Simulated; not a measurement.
# RbV2S2: one candidate structure, part 2 of 3

Where does RbV2S2 go from the start given, ThCr2Si2 type (I4/mmm, No. 139)?

DFT PBE, scalar-relativistic, plane waves, PAW. Earlier steps stand in the parts before.

## (3) Coarse relaxation

input.yaml reads:

```yaml
crystal:
  lattice:
    - [-2.1665492678, 2.1665492678, 5.6845104551]
    - [2.1665492678, -2.1665492678, 5.6845104551]
    - [2.1665492678, 2.1665492678, -5.6845104551]
  atoms:
    - { symbol: Rb, position: [0.0, 0.0, 0.0] }
    - { symbol: V, position: [0.25, 0.75, 0.5], spin: 2.28 }
    - { symbol: V, position: [0.75, 0.25, 0.5], spin: 2.28 }
    - { symbol: S, position: [0.626, 0.626, 0.0] }
    - { symbol: S, position: [0.374, 0.374, 0.0] }
basis:
  ecutwfc: 420
kpoints:
  mp_grid: { grid: [6, 6, 6] }
hamiltonian:
  xc: pbe
scf:
  occupations: { method: gaussian, width: 0.1 }
  lower_state_search: "off"
output:
  forces: true
  stress: true
  eigenvalues: true
  populations: true
magnetization:
  spin_polarized: true
relax:
  adjacent_minimum: "off"
  f_tol: 0.04
  max_steps: 70
  cell: { stress_tol: 0.4 }
```

The run is started by

```
> dft run input.yaml --threads 1 --pin off --max-ram 2560MiB --backend cpu --events-out ev --progress --plain --runs-dir out
```

Output:

```text
Warning: RAYON_NUM_THREADS=1 ignored (pool sized by the plan → 1); use --threads N
basis.fft_grid_basis auto: the FFT boxes are laid along the combinations [[1, 0, 1], [0, 1, 1], [0, 0, 1]] of the cell's own vectors, 4.333, 4.333 and 6.458 Å long. The dense box has 30×30×45 points. Along the cell's own vectors, as sized, it would have 45×45×45, 2.25 times as many. Of the 16 symmetry operations that the crystal satisfies within crystal.symmetry.tolerance (time reversal apart; of a slab, those that keep its plane) the dense box along the cell's own vectors carries 16, and the one as laid loses 12 of those. basis.fft_grid_basis: typed keeps the cell's own vectors: state it where this run's energies or levels are differenced outside the engine with another run's, or held beside a run that keeps those vectors.
Engine: dft, aarch64-unknown-linux-gnu
Pseudopotentials: kind: paw
Pseudopotential: Rb, paw, valence charge 9, recommended cutoff 420 eV (normal), Rb.paw
Pseudopotential: V, paw, valence charge 13, recommended cutoff 420 eV (normal), V.paw
Pseudopotential: S, paw, valence charge 6, recommended cutoff 420 eV (normal), S.paw
Functional definition: PBE
  parameter kappa = 0.804
  parameter beta = 0.06672455060314922
  exchange = pbe_x(kappa = kappa, mu = beta*pi^2/3)
  correlation = pbe_c(beta = beta)
Crystal: 5 atoms, lattice volume = 106.731 Å³
Basis set: ecut = 420 eV, 2067 PW (Γ), FFT grids on a1+a3, a2+a3, a3, exchange–correlation on 60×60×90 points (8 copies of the dense FFT grid, shifted against one another)
Bands: 31, of which v1, the nominal top of the filled ones, is band 24 counted from 1 (23 counted from 0)
Symmetry: 16 space group operations
Space group: I4/mmm (ITA 139), of the structure as read, at distance tolerance 4.7e-5 Å
Magnetic group: BNS 139.531 (UNI 1191), of the structure as read, at distance tolerance 4.7e-5 Å
k-points: 30 of 216
Non-local potential: Rb, projectors of the file, l = 0: 3, l = 1: 2, l = 2: 2
Non-local potential: V, projectors of the file, l = 0: 3, l = 1: 2, l = 2: 3, l = 3: 1
Non-local potential: S, projectors of the file, l = 0: 2, l = 1: 2, l = 2: 2
PAW form: soft (Blöchl's): semilocal exchange-correlation on the pseudo side does not see the compensation charge
PAW one-centre angular grid: Rb, 110 points (default); XC on 64 Gauss nodes
PAW one-centre angular grid: V, 590 points (default); XC on 64 Gauss nodes
PAW one-centre angular grid: S, 110 points (default); XC on 64 Gauss nodes
Initial density: superposition of atomic densities (chi_scale 0.1, normalization cell, long waves kept (reshape's long-wave potential 0.00 eV rms))
Starting moments: Σ|m| = 4.56 μB on 2 of 5 sites
Initial wavefunctions: pseudopotential atomic-orbital guess
Functional: x = pbe(κ = 0.804, μ = 0.2195149727645171), c = pbe(β = 0.06672455060314922)
SCF iter   1: F=—  HF=-10899.125749 eV  |F-HF|=—  |Δ(HF+E_count)|=         —  Δρ=4.13e-2 (↑4.13e-2 ↓3.57e-2)  dr2=1.02e1  dr2_m=1.89e-1  M=5.121 μB ∫|m|=5.464 μB  β_m=1.00  ethr=3.10e-3  ⟨swp⟩=5.9  Hψ=7382  notcnv=0
preconditioner: auto → Kerker (q_TF=auto, 2.380 Å⁻¹)  [metal: Δε(μ)=0.015 eV  Ē_g=7.311 eV  σ=0.100 eV  W_gap=0.08  n_scr=32 (ndim 8)  ℏωp=19.4 eV  f_vac=0.000  D(μ)=3.17/eV (n_scr^D=24)]
spin=Collinear: Kerker preconditioning applied to the charge; magnetization (m = ρ↑ − ρ↓) channel mixes plain (no charge-response kernel on spin).
SCF iter   2: F=—  HF=-10898.309610 eV  |F-HF|=—  |Δ(HF+E_count)|=   8.16e-1  Δρ=1.33e-2 (↑1.24e-2 ↓1.33e-2)  dr2=1.34e0  dr2_m=3.31e-2  M=5.100 μB ∫|m|=5.463 μB  β_m=0.30  ethr=3.10e-3  ⟨swp⟩=3.0  Hψ=3860  notcnv=0  defer=89
SCF iter   3: F=—  HF=-10898.126905 eV  |F-HF|=—  |Δ(HF+E_count)|=   1.83e-1  Δρ=1.08e-2 (↑1.08e-2 ↓8.27e-3)  dr2=4.07e-1  dr2_m=4.47e-2  M=5.032 μB ∫|m|=5.366 μB  β_m=0.30  ethr=2.85e-3  ⟨swp⟩=1.6  Hψ=2184  notcnv=0  defer=88
SCF iter   4: F=—  HF=-10898.033659 eV  |F-HF|=—  |Δ(HF+E_count)|=   9.32e-2  Δρ=5.30e-3 (↑5.06e-3 ↓5.30e-3)  dr2=4.38e-2  dr2_m=1.81e-2  M=5.086 μB ∫|m|=5.404 μB  β_m=1.00  ethr=8.66e-4  ⟨swp⟩=2.4  Hψ=3311  notcnv=0  defer=80
SCF iter   5: F=—  HF=-10898.061753 eV  |F-HF|=—  |Δ(HF+E_count)|=   2.81e-2  Δρ=1.91e-3 (↑1.75e-3 ↓1.91e-3)  dr2=1.61e-2  dr2_m=4.17e-4  M=5.148 μB ∫|m|=5.491 μB  β_m=1.00  ethr=9.33e-5  ⟨swp⟩=2.4  Hψ=3017  notcnv=0  defer=76
SCF iter   6: F=—  HF=-10898.064577 eV  |F-HF|=—  |Δ(HF+E_count)|=   2.82e-3  Δρ=1.12e-3 (↑1.12e-3 ↓6.46e-4)  dr2=3.97e-3  dr2_m=2.80e-4  M=5.185 μB ∫|m|=5.545 μB  β_m=1.00  ethr=3.44e-5  ⟨swp⟩=2.0  Hψ=2618  notcnv=0  defer=76
SCF iter   7: F=—  HF=-10898.064385 eV  |F-HF|=—  |Δ(HF+E_count)|=   1.91e-4  Δρ=6.64e-4 (↑6.64e-4 ↓3.21e-4)  dr2=1.02e-3  dr2_m=7.42e-5  M=5.190 μB ∫|m|=5.553 μB  β_m=0.30  ethr=8.44e-6  ⟨swp⟩=2.0  Hψ=2584  notcnv=0  defer=76
SCF iter   8: F=—  HF=-10898.064274 eV  |F-HF|=—  |Δ(HF+E_count)|=   1.12e-4  Δρ=3.29e-4 (↑3.29e-4 ↓2.87e-4)  dr2=3.97e-4  dr2_m=3.43e-5  M=5.192 μB ∫|m|=5.556 μB  β_m=1.00  ethr=2.16e-6  ⟨swp⟩=2.5  Hψ=2953  notcnv=0  defer=76
SCF iter   9: F=—  HF=-10898.064414 eV  |F-HF|=—  |Δ(HF+E_count)|=   1.41e-4  Δρ=3.91e-4 (↑3.91e-4 ↓1.80e-4)  dr2=3.72e-4  dr2_m=2.02e-5  M=5.199 μB ∫|m|=5.565 μB  β_m=1.00  ethr=8.44e-7  ⟨swp⟩=2.0  Hψ=3094  notcnv=0  defer=76
SCF iter  10: F=—  HF=-10898.064316 eV  |F-HF|=—  |Δ(HF+E_count)|=   9.80e-5  Δρ=2.35e-4 (↑2.35e-4 ↓1.28e-4)  dr2=2.78e-5  dr2_m=2.74e-5  M=5.195 μB ∫|m|=5.560 μB  β_m=0.30  ethr=7.91e-7  ⟨swp⟩=2.5  Hψ=2770  notcnv=0  defer=76
SCF iter  11: F=—  HF=-10898.064386 eV  |F-HF|=—  |Δ(HF+E_count)|=   6.97e-5  Δρ=1.54e-4 (↑1.52e-4 ↓1.54e-4)  dr2=4.15e-6  dr2_m=2.11e-5  M=5.193 μB ∫|m|=5.558 μB  β_m=0.30  ethr=5.91e-8  ⟨swp⟩=2.2  Hψ=2858  notcnv=0  defer=76
SCF iter  12: F=—  HF=-10898.064427 eV  |F-HF|=—  |Δ(HF+E_count)|=   4.06e-5  Δρ=1.66e-4 (↑1.21e-4 ↓1.66e-4)  dr2=3.69e-6  dr2_m=1.97e-5  M=5.191 μB ∫|m|=5.556 μB  β_m=0.30  ethr=8.84e-9  ⟨swp⟩=2.0  Hψ=3214  notcnv=0  defer=76
SCF iter  13: F=—  HF=-10898.064454 eV  |F-HF|=—  |Δ(HF+E_count)|=   2.68e-5  Δρ=1.70e-4 (↑1.70e-4 ↓1.43e-4)  dr2=1.18e-6  dr2_m=2.38e-5  M=5.189 μB ∫|m|=5.554 μB  β_m=0.30  ethr=7.85e-9  ⟨swp⟩=2.5  Hψ=3210  notcnv=0  defer=76
SCF iter  14: F=—  HF=-10898.064471 eV  |F-HF|=—  |Δ(HF+E_count)|=   1.77e-5  Δρ=1.37e-4 (↑1.04e-4 ↓1.37e-4)  dr2=1.68e-6  dr2_m=1.40e-5  M=5.188 μB ∫|m|=5.553 μB  β_m=0.30  ethr=2.52e-9  ⟨swp⟩=2.3  Hψ=3247  notcnv=0  defer=76
SCF iter  15: F=—  HF=-10898.064497 eV  |F-HF|=—  |Δ(HF+E_count)|=   2.54e-5  Δρ=1.47e-4 (↑1.47e-4 ↓1.14e-4)  dr2=1.61e-6  dr2_m=1.66e-5  M=5.186 μB ∫|m|=5.551 μB  β_m=0.30  ethr=2.52e-9  ⟨swp⟩=2.0  Hψ=3214  notcnv=0  defer=76
SCF iter  16: F=—  HF=-10898.064505 eV  |F-HF|=—  |Δ(HF+E_count)|=   8.01e-6  Δρ=1.32e-4 (↑1.32e-4 ↓9.85e-5)  dr2=1.69e-6  dr2_m=1.29e-5  M=5.185 μB ∫|m|=5.549 μB  β_m=0.30  ethr=2.52e-9  ⟨swp⟩=2.0  Hψ=2511  notcnv=0  defer=76
SCF iter  17: F=—  HF=-10898.064510 eV  |F-HF|=—  |Δ(HF+E_count)|=   5.49e-6  Δρ=1.23e-4 (↑1.23e-4 ↓8.36e-5)  dr2=2.28e-6  dr2_m=1.03e-5  M=5.184 μB ∫|m|=5.548 μB  β_m=0.30  ethr=2.52e-9  ⟨swp⟩=2.1  Hψ=2189  notcnv=0  defer=76
Mixer restart at iter 17: flushing history
spin-set hold released at iteration 17 (site moments' squared step at or under half its running peak, from the soft ceiling on): the magnetisation degrees of freedom join the quasi-Newton model from the next iteration; the mixer history was flushed
SCF iter  18: F=—  HF=-10898.064514 eV  |F-HF|=—  |Δ(HF+E_count)|=   3.33e-6  Δρ=9.33e-5 (↑9.33e-5 ↓7.40e-5)  dr2=7.67e-7  dr2_m=6.73e-6  M=5.184 μB ∫|m|=5.547 μB  β_m=0.65  ethr=2.52e-9  ⟨swp⟩=2.0  Hψ=2515  notcnv=0  defer=76
SCF iter  19: F=—  HF=-10898.064521 eV  |F-HF|=—  |Δ(HF+E_count)|=   7.02e-6  Δρ=6.31e-5 (↑6.31e-5 ↓2.33e-5)  dr2=2.34e-6  dr2_m=1.74e-6  M=5.180 μB ∫|m|=5.544 μB  β_m=0.65  ethr=1.63e-9  ⟨swp⟩=2.0  Hψ=3216  notcnv=0  defer=76
SCF iter  20: F=—  HF=-10898.064521 eV  |F-HF|=—  |Δ(HF+E_count)|=   1.77e-7  Δρ=1.20e-5 (↑1.20e-5 ↓1.16e-5)  dr2=1.14e-7  dr2_m=1.18e-7  M=5.180 μB ∫|m|=5.543 μB  β_m=0.83  ethr=1.63e-9  ⟨swp⟩=2.0  Hψ=3190  notcnv=0  defer=76
SCF iter  21: F=-10898.064521 eV  HF=-10898.064521 eV  |F-HF|=1.72e-8  |Δ(HF+E_count)|=   2.15e-7  Δρ=4.92e-6 (↑4.92e-6 ↓3.71e-6)  dr2=2.84e-8  dr2_m=1.47e-8  M=5.179 μB ∫|m|=5.542 μB  ethr=2.13e-10  ⟨swp⟩=7.9  Hψ=7226  notcnv=0
SCF 1 converged in 21 iterations: F = -10898.064521 eV  dr2 = 2.84e-8
relax step   1: F+E_penalty+E_count = -10898.06452093 eV  Δ(F+E_penalty+E_count) = +0.000e0 eV  max|allowed force component| = 3.281e0 eV/Å  Δτ_max = 0.0000 Å  P = -5.108 GPa  Ω = 106.731 Å³  (21 SCF iters, dr2 threshold 1.00e-7 eV, accepted)
[... from here on, the SCF cycles and remarks between the steps are left out ...]
relax step   2: F+E_penalty+E_count = -10899.21042346 eV  Δ(F+E_penalty+E_count) = -1.146e0 eV  max|allowed force component| = 1.596e0 eV/Å  Δτ_max = 0.1977 Å  P = -3.457 GPa  Ω = 105.515 Å³  energy of the carried Pulay correction = +1.484e-4 eV  (10 SCF iters, dr2 threshold 5.00e-7 eV, accepted)
relax step   3: F+E_penalty+E_count = -10899.77654788 eV  Δ(F+E_penalty+E_count) = -5.661e-1 eV  max|allowed force component| = 6.026e-1 eV/Å  Δτ_max = 0.1821 Å  P = +3.424 GPa  Ω = 101.785 Å³  energy of the carried Pulay correction = +6.142e-4 eV  (9 SCF iters, dr2 threshold 5.00e-7 eV, accepted)
relax step   4: F+E_penalty+E_count = -10899.97390892 eV  Δ(F+E_penalty+E_count) = -1.974e-1 eV  max|allowed force component| = 2.782e-1 eV/Å  Δτ_max = 0.0158 Å  P = +0.360 GPa  Ω = 105.622 Å³  energy of the carried Pulay correction = +1.352e-4 eV  (10 SCF iters, dr2 threshold 5.00e-7 eV, accepted)
relax step   5: F+E_penalty+E_count = -10900.16780066 eV  Δ(F+E_penalty+E_count) = -1.939e-1 eV  max|allowed force component| = 3.811e-1 eV/Å  Δτ_max = 0.0291 Å  P = -1.176 GPa  Ω = 105.492 Å³  energy of the carried Pulay correction = +1.511e-4 eV  (11 SCF iters, dr2 threshold 5.00e-7 eV, accepted)
relax step   6: F+E_penalty+E_count = -10900.47115297 eV  Δ(F+E_penalty+E_count) = -3.034e-1 eV  max|allowed force component| = 6.076e-1 eV/Å  Δτ_max = 0.0505 Å  P = -1.972 GPa  Ω = 103.088 Å³  energy of the carried Pulay correction = +4.496e-4 eV  (11 SCF iters, dr2 threshold 5.00e-7 eV, accepted)
relax step   7: F+E_penalty+E_count = -10900.80427475 eV  Δ(F+E_penalty+E_count) = -3.331e-1 eV  max|allowed force component| = 6.362e-2 eV/Å  Δτ_max = 0.0868 Å  P = -2.831 GPa  Ω = 98.760 Å³  energy of the carried Pulay correction = +1.005e-3 eV  (13 SCF iters, dr2 threshold 5.00e-7 eV, accepted)
relax step   8: F+E_penalty+E_count = -10900.76622087 eV  Δ(F+E_penalty+E_count) = +3.805e-2 eV  max|allowed force component| = 4.686e-1 eV/Å  Δτ_max = 0.0391 Å  P = +1.463 GPa  Ω = 92.619 Å³  energy of the carried Pulay correction = +1.834e-3 eV  (12 SCF iters, dr2 threshold 5.00e-7 eV, rejected (line search))
relax step   9: F+E_penalty+E_count = -10900.83868193 eV  Δ(F+E_penalty+E_count) = -3.441e-2 eV  max|allowed force component| = 1.326e-1 eV/Å  Δτ_max = 0.0076 Å  P = +0.485 GPa  Ω = 95.083 Å³  energy of the carried Pulay correction = +1.495e-3 eV  (11 SCF iters, accepted)
relax step  10: F+E_penalty+E_count = -10900.84046581 eV  Δ(F+E_penalty+E_count) = -1.784e-3 eV  max|allowed force component| = 3.952e-2 eV/Å  Δτ_max = 0.0063 Å  P = -0.067 GPa  Ω = 95.264 Å³  energy of the carried Pulay correction = +1.470e-3 eV  (9 SCF iters, dr2 threshold 5.00e-7 eV, accepted)
relax step  11: F+E_penalty+E_count = -10900.94772828 eV  Δ(F+E_penalty+E_count) = -1.073e-1 eV  max|allowed force component| = 4.876e-2 eV/Å  Δτ_max = 0.0000 Å  P = +1.337 GPa  Ω = 95.264 Å³  stress off target by 3.69e0 GPa  SCF on the basis re-selected at this cell (its energy is not comparable with the rows above)  (7 SCF iters)
relax step  12: F+E_penalty+E_count = -10900.99012559 eV  Δ(F+E_penalty+E_count) = -4.240e-2 eV  max|allowed force component| = 1.050e-1 eV/Å  Δτ_max = 0.0304 Å  P = +0.794 GPa  Ω = 97.294 Å³  energy of the carried Pulay correction = -3.243e-4 eV  (10 SCF iters, dr2 threshold 5.00e-7 eV, accepted)
relax step  13: F+E_penalty+E_count = -10900.99677334 eV  Δ(F+E_penalty+E_count) = -6.648e-3 eV  max|allowed force component| = 1.263e-2 eV/Å  Δτ_max = 0.0054 Å  P = +0.028 GPa  Ω = 98.446 Å³  energy of the carried Pulay correction = -5.057e-4 eV  (9 SCF iters, dr2 threshold 5.00e-7 eV, accepted)
relax step  14: F+E_penalty+E_count = -10900.99752746 eV  Δ(F+E_penalty+E_count) = -7.541e-4 eV  max|allowed force component| = 1.292e-2 eV/Å  Δτ_max = 0.0000 Å  P = +0.038 GPa  Ω = 98.446 Å³  stress off target by 1.01e-1 GPa  SCF on the basis re-selected at this cell (its energy is not comparable with the rows above)  (5 SCF iters)
basis re-selected at this cell: Δ(F+E_penalty+E_count) = -7.541e-4 eV, ΔP = +0.010 GPa vs the last step (what re-selecting the basis moved, of the pressure what is left beyond the Pulay correction that the steps carried, after the strain that the cell walked since its last selection, with what the two solves' SCF thresholds leave and, on support functions, any second-order correction that the steps lacked; it is no measure of the basis error at this ecutwfc). This SCF's stress stands 1.01e-1 GPa from its target on what of the cell is left free (relax.cell.stress_tol is 4.00e-1 GPa) and its largest allowed force component is 1.29e-2 eV/Å (relax.f_tol is 4.00e-2 eV/Å): within both
SCF converged after 5 iterations
Magnetization: 0.0001 μB (23.5000 up, 23.5000 down)
Absolute magnetization: 0.0001 μB (∫|ρ↑−ρ↓|, with the PAW one-centre terms)
Spin contamination: 0.0000 ħ² per cell (⟨S²⟩ above its minimum at these occupations)
Per-site moments (μB) at R_I (Å): [(-1.7139293090064787e-7, 1.3866306524767107), (2.539872885388846e-5, 0.9882290062852911), (2.5398728853814786e-5, 0.9882290062852911), (-1.4403433794010704e-6, 0.9882290062852915), (-1.4403433795672793e-6, 0.9882290062852911)]
Free energy (F): -10900.997527 eV
Harris-Foulkes:  -10900.997527 eV  (|F-HF|=1.66e-10)
Internal energy: -10900.985620 eV  (E = F + TS)
E sigma→0 (E₀):  -10900.991574 eV
Entropy (-TS):   -0.011908 eV (-2.382 meV/atom)
Fermi energy:    10.463134 eV
--- Per-component energies (eV) ---
  E_band       = -474.570543
  E_kinetic    = 1086.132910
  E_local      = -4808.587717  (includes V_loc(G=0)·N_el)
  E_nonlocal   = 140.264612
  E_hartree    = 2099.850609
  E_xc         = -588.351163
  E_vxc        = -646.210546  (∫ρ·V_xc dr)
  E_paw        = -6046.303001  (= ΣΔE_a)
  E_vpaw       = -445.871667  (= ΣTr[D̂ρ^β])
  E_aug_tail   = 0.000553  (compensation charges beyond the density's cutoff)
  E_ewald      = -2783.992423
  E_smearing   = -0.011908  (= −TS)
  E_closure    = -0.000000  (closes the sum)
  Σ components = -10900.997527   (vs F -10900.997527, Δ=0.00e0)
--- Forces (eV/Å), atoms counted from 1 ---
  atom   1  Rb     0.00000000     0.00000000     0.00000000
  atom   2  V     -0.00000000    -0.00000000     0.00000000
  atom   3  V      0.00000000     0.00000000     0.00000000
  atom   4  S      0.00000000     0.00000000     0.01292075
  atom   5  S      0.00000000     0.00000000    -0.01292075
  max |Σ_I F_I| component: 4.45e-18 eV/Å
--- Stress (GPa, compression-positive) ---
        0.006422       0.000000       0.000000
        0.000000       0.006422       0.000000
        0.000000       0.000000       0.101087
  P = ⅓ Tr σ = 0.0380 GPa (0.380 kbar)
--- Band table (eV; the first three rows and the last of 60) ---
  k-point 0 ↑: bands = ["-53.9202", "-53.7269", "-27.9818", "-27.9818", "-27.8660", "-27.6852", "-27.3816", "-27.3816", "-17.7250", "-4.0763", "-3.7784", "-1.4884", "-1.4830", "-1.4830", "4.2374", "5.1847", "5.9628", "5.9628", "7.0505", "7.0505", "8.1660", "9.2301", "9.8356", "10.7507", "11.9374", "12.0788", "12.0788", "12.4386", "12.4386", "12.7872", "13.2623"]
[... 3 lines left out ...]
--- Relaxed structure (12 steps of the walk, 11 accepted, 2 SCFs on fresh bases) ---
  F+E_penalty+E_count = -10900.99752746 eV   max|allowed force component| = 1.292e-2 eV/Å   (the final SCF, on the basis selected at the relaxed cell)
  cell:  # Å, volume = 98.4457 Å³
    - [-1.8159776373538745, 1.8159776373538745, 7.463038829095898]
    - [1.8159776373538745, -1.8159776373538745, 7.463038829095898]
    - [1.8159776373538745, 1.8159776373538745, -7.463038829095898]
  atoms:
    - { symbol: Rb, position: [-1.1443752432677316e-18, -1.1443752432677357e-18, -4.1912427877032275e-33] }
    - { symbol: V, position: [0.25, 0.75, 0.5] }
    - { symbol: V, position: [0.75, 0.25, 0.5] }
    - { symbol: S, position: [0.6453125217160723, 0.6453125217160723, 1.0592607182889832e-33] }
    - { symbol: S, position: [0.35468747828392755, 0.35468747828392755, 1.3485461120885615e-33] }
--- Löwdin populations: 5 sites ---
  site symbol       q [e]    m [muB]
     0     Rb      8.2505    -0.0000
     1      V     12.6034     0.0000
     2      V     12.6034     0.0000
     3      S      6.5057    -0.0000
     4      S      6.5057    -0.0000
  spilling = 0.011304 (of n_electrons = 47.000000)
```

It took 3.9 min on 1 thread of Arm Neoverse V2, shared host; peak memory 0.45 GiB.

Step by step:

| step | energy from step 1 (eV/cell) | largest force component (eV/Å) | pressure (GPa) | volume (Å³) |
| --- | --- | --- | --- | --- |
| 1 | 0.0000 | 3.2809 | -5.11 | 106.73 |
| 2 | -1.1459 | 1.5964 | -3.46 | 105.51 |
| 3 | -1.7120 | 0.6026 | 3.42 | 101.79 |
| 4 | -1.9094 | 0.2782 | 0.36 | 105.62 |
| 5 | -2.1033 | 0.3811 | -1.18 | 105.49 |
| 6 | -2.4066 | 0.6076 | -1.97 | 103.09 |
| 7 | -2.7398 | 0.0636 | -2.83 | 98.76 |
| 8 | -2.7017 | 0.4686 | 1.46 | 92.62 |
| 9 | -2.7742 | 0.1326 | 0.48 | 95.08 |
| 10 | -2.7759 | 0.0395 | -0.07 | 95.26 |
| 11 | -2.8832 | 0.0488 | 1.34 | 95.26 |
| 12 | -2.9256 | 0.1050 | 0.79 | 97.29 |
| 13 | -2.9323 | 0.0126 | 0.03 | 98.45 |
| 14 | -2.9330 | 0.0129 | 0.04 | 98.45 |

Step 1 is the start. Steps 11, 14 each repeat the geometry before them on a plane-wave basis chosen anew, so the energy can jump there without any move. Step 8 was tried and not accepted.

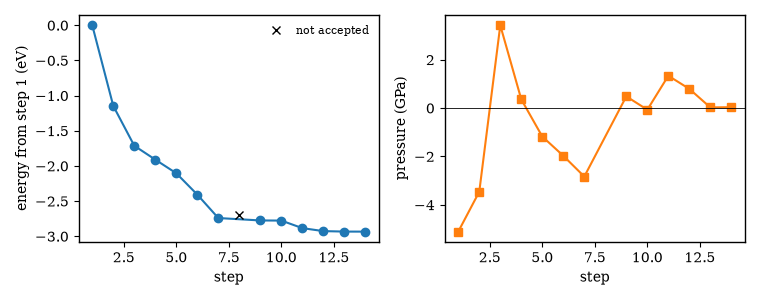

Energy and pressure along the relaxation.

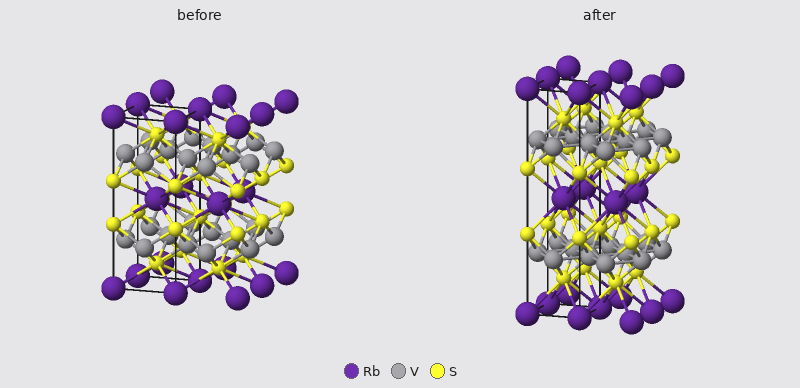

The structure before (left) and after (right) the relaxation, drawn at the same scale.

Lengths and angles in the start's conventional setting:

|  | before | after | change |
| --- | --- | --- | --- |
| a (Å) | 4.333 | 3.632 | -16.2 % |
| b (Å) | 4.333 | 3.632 | -16.2 % |
| c (Å) | 11.369 | 14.926 | +31.3 % |
| volume (Å³/atom) | 21.35 | 19.69 | -7.8 % |
| shortest distance (Å) | 2.585 | 2.396 | -7.3 % |
| space group (0.01 Å) | I4/mmm | I4/mmm | same |

The run keeps the 16 symmetry operations of the start, so it could not have lowered the symmetry.

By site:

| atom | Löwdin electrons |
| --- | --- |
| Rb1 | 8.25 |
| V2 | 12.60 |
| V3 | 12.60 |
| S4 | 6.51 |
| S5 | 6.51 |

The Löwdin counts miss 0.53 of the 47 electrons, which the atomic orbitals do not span, so they are no charges.

(Part 2 of 3 ends here.)
